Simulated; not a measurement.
# Vibrational modes of NbTe₂

A single layer of NbTe₂ with a hexagonal cell, 3.7 Å from its lowest to its highest nuclei; a = 3.619 Å in the plane. Drawn are three of the zone-centre modes. The arrows give direction and relative size of each atom's displacement. Modes computed with PBEsol by linear response (a plane-wave cutoff of 420 eV and 18 × 18 × 1 k-points).

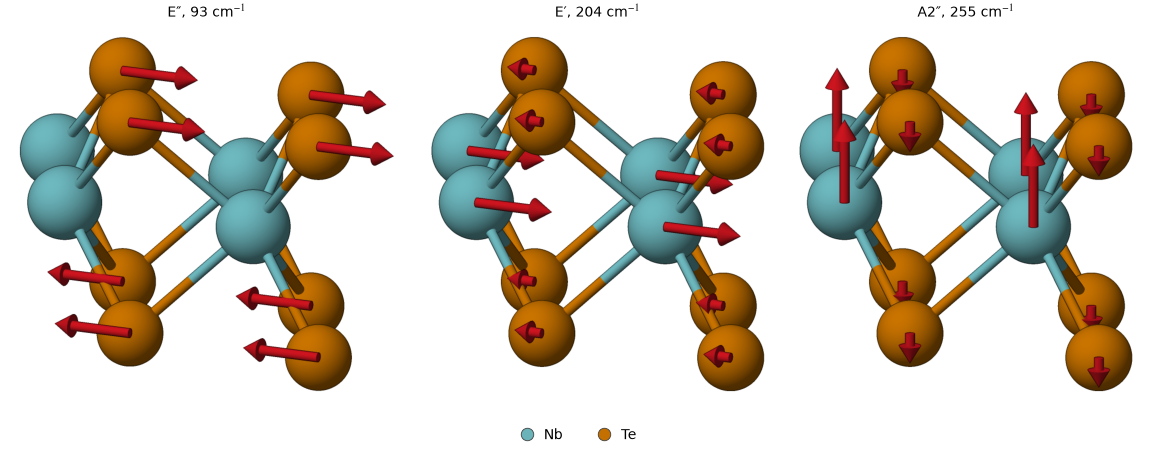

The E″ mode at 93 cm⁻¹ is twofold, so the motion can also point elsewhere; in it only Te atoms move. The E′ mode at 204 cm⁻¹ is twofold, so the motion can also point elsewhere; in it Nb has 73 % of the kinetic energy. The A2″ mode at 255 cm⁻¹: Nb has 73 % of the kinetic energy.

Away from the zone centre this structure has imaginary frequencies with PBEsol, so it isn't stable at this level.

Measured cost: 90 s on 8 threads of Arm Neoverse V2, shared host (DFPT phonons, PBEsol, NbTe2, 3 atoms, k-mesh 18×18×1, cutoff 420 eV).
